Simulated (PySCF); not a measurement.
C5H3FO2 (SMILES C=C(F)C#CC(=O)O)

The calculation's input:

```
{"job": {"kind": "nmr", "xc": "PBE0", "basis": "pcSseg-1"}, "charge": 0, "multiplicity": 1}
C     -2.612133    -0.061810    -0.675458
C     -1.621820    -0.727476    -0.092085
F     -1.836326    -1.951757     0.432696
C     -0.298561    -0.252427     0.037865
C      0.846416     0.104345     0.174370
C      2.171344     0.658445     0.266993
O      2.477108     1.738329    -0.165301
O      3.018058    -0.166420     0.889501
H     -2.440684     0.912544    -1.091944
H     -3.598704    -0.484574    -0.740285
H      3.900726     0.233472     0.937685
```

Launched as:

```sh
OMP_NUM_THREADS=1 python probes_run.py task.json out
```

Geometry: GFN2-xTB.

Level of theory: PySCF 2.14.0, PBE0/pcSseg-1, SCF density, gas phase, non-relativistic.

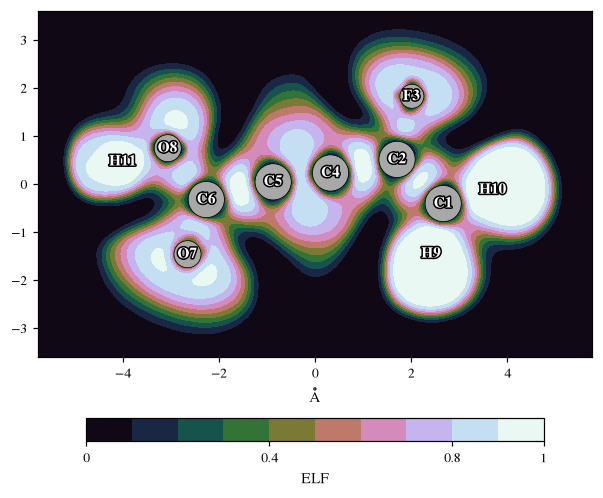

Figure 1. ELF on the molecular plane. Grey discs cover the atomic cores.

### What do the fields say about this system?

- The section cuts through C, F, O and H sites.
- C–O (1.20 Å): the ELF peaks at about 0.85 between the atoms; a short, multiple covalent bond.
- C–C (1.21 Å): the ELF peaks at about 0.85 between the atoms: a short, multiple covalent bond.
- C–F (1.35 Å): the ELF peaks at about 0.85 between the atoms (a polar covalent bond).
- O–H (0.97 Å): the ELF climbs to about 1 towards the hydrogen, as it does in any bond to H (a covalent bond by its length).
- C–C (1.33 Å): the ELF peaks at about 0.95 between the atoms: a multiple bond.
- The ELF also peaks beside O7, O8 and F3, away from the bonds: lone-pair regions.

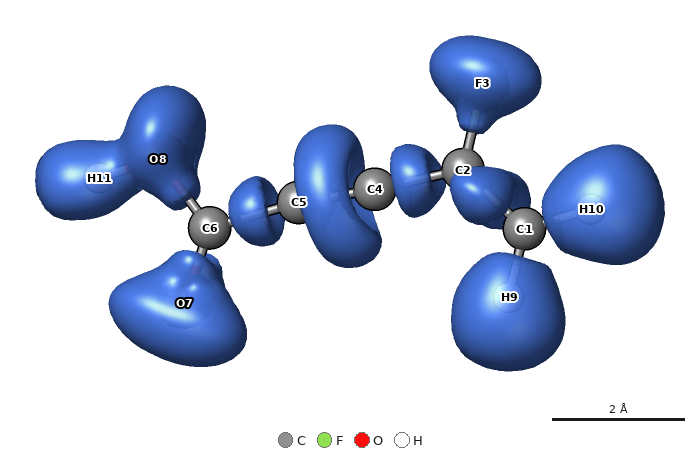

Figure 2. Isosurface of the ELF at 0.75 (blue), seen at a tilt. Core shells and regions of very low density are left out.

### Where are the electrons localised?

At this value the surface marks out four regions between bonded C–C atoms (shared pairs), two regions around hydrogen nuclei, one region on F in which the atom's valence shell and bonds are merged, one region on O in which the atom's valence shell and bonds are merged and one joined region spread over several atoms (H, O), in which their bonds and any lone pairs are merged.

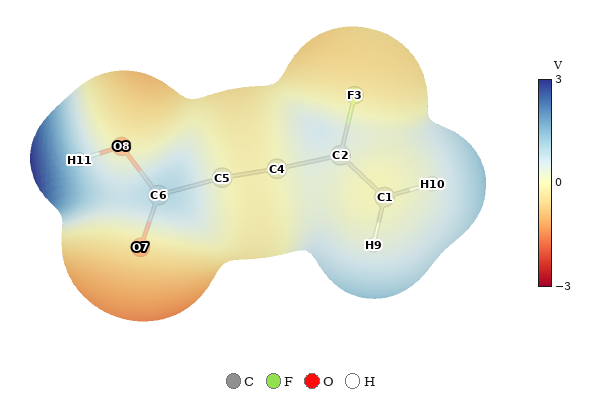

Figure 3. The molecular electrostatic potential painted on the density surface at 0.002 e/bohr³, seen across its widest extent; red is negative and blue positive.

### Describe the electrostatic potential map.

The most negative region (about −1.5 V) lies over O7, the most positive (about +2.9 V) over H11. O7 is a likely acceptor of a hydrogen bond.

### How polar is the molecule by this calculation?

Its dipole moment is 0.41 D.

Run time: the PBE0/pcSseg-1 NMR shielding run behind this (11 atoms in its input) took 41 s of wall time on one thread of Intel Xeon at 2.7 GHz, with a peak memory of 0.72 GiB. The host was shared with other jobs, which can slow a run.
